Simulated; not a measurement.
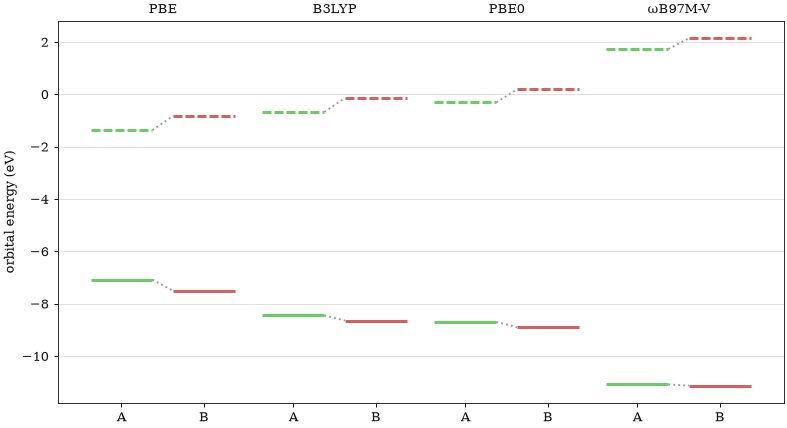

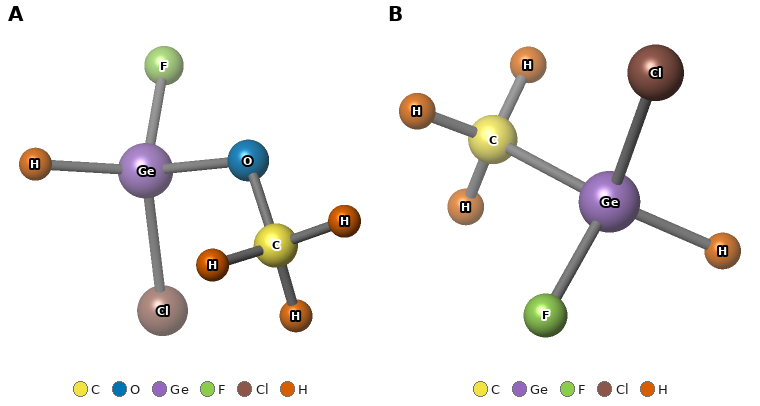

One change: A, CH₄ClFGeO (SMILES C[O][Ge@@H]([F])[Cl]), becomes B, CH₄ClFGe (SMILES [CH3][Ge@H]([F])[Cl]). CH₃O (bound through O) on Ge is replaced by CH₃. HOMO (solid) and LUMO (dashed) computed in def2-TZVPP at PBE0-D4/def2-TZVP geometries, both minima by their frequencies, gas phase. Empty levels above zero depend strongly on the basis.

Q: What does the change do to HOMO and LUMO?

A: PBE: the HOMO falls by 0.43 eV, the LUMO rises by 0.54 eV, and the separation goes from 5.71 to 6.68 eV. B3LYP: the HOMO falls by 0.19 eV, the LUMO rises by 0.53 eV, and the separation goes from 7.78 to 8.50 eV. PBE0: the HOMO falls by 0.20 eV, the LUMO rises by 0.50 eV, and the separation goes from 8.38 to 9.09 eV. ωB97M-V: the HOMO falls by 0.04 eV, the LUMO rises by 0.42 eV, and the separation goes from 12.81 to 13.27 eV.

Q: Do the functionals agree on the effect?

A: They agree on the direction for both levels; the HOMO shift lies between −0.43 and −0.04 eV and the LUMO shift between 0.42 and 0.54 eV, while the separations themselves differ by up to 7.1 eV between functionals.

Caveats: one conformer of each flexible molecule.
